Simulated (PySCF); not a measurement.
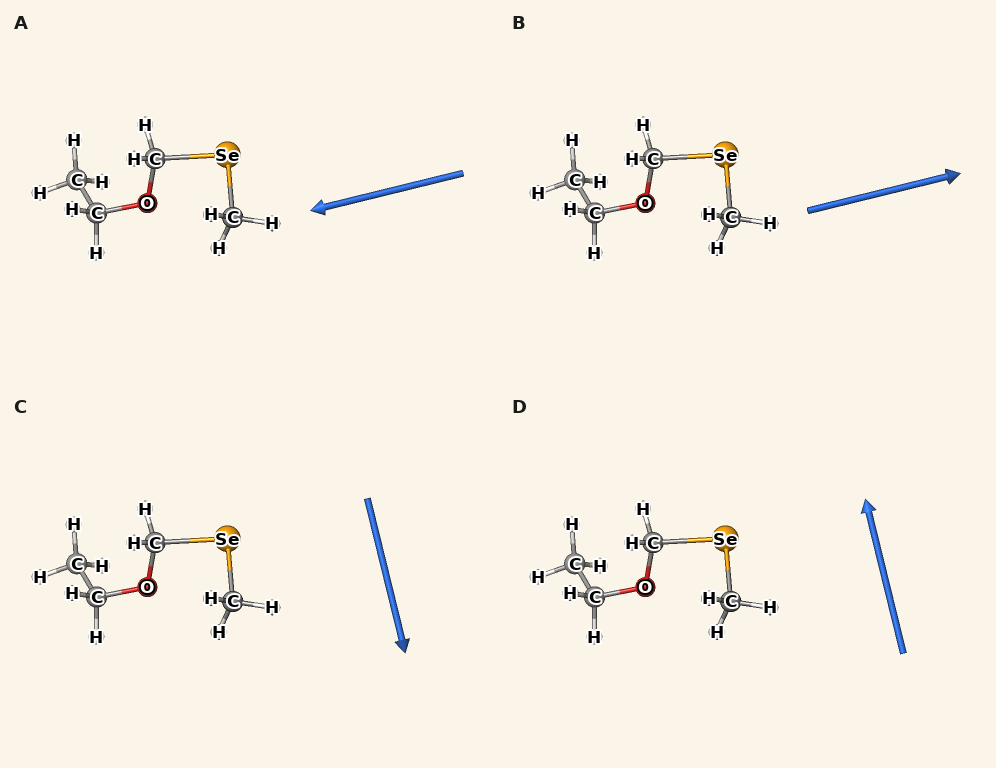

The same molecule four times, each with an arrow. The geometry was computed by an optimisation with GFN2-xTB. No frequency run is at hand to confirm it as a minimum. Method: B3LYP/pcJ-1 (pcSseg-1 on Se), gas phase (PySCF 2.14.0).

Which arrow points along the dipole moment, from the negative to the positive end?

A. The dipole moment is 2.12 D.

The geometry is semi-empirical. Around Se such bond lengths and angles can be off by a tenth of an ångström or more and by several degrees, and values that hang on the shape move with them.

Time and hardware: the PySCF run behind this (16 atoms in its input) took 2.7 min of wall time on one thread (processor not recorded).
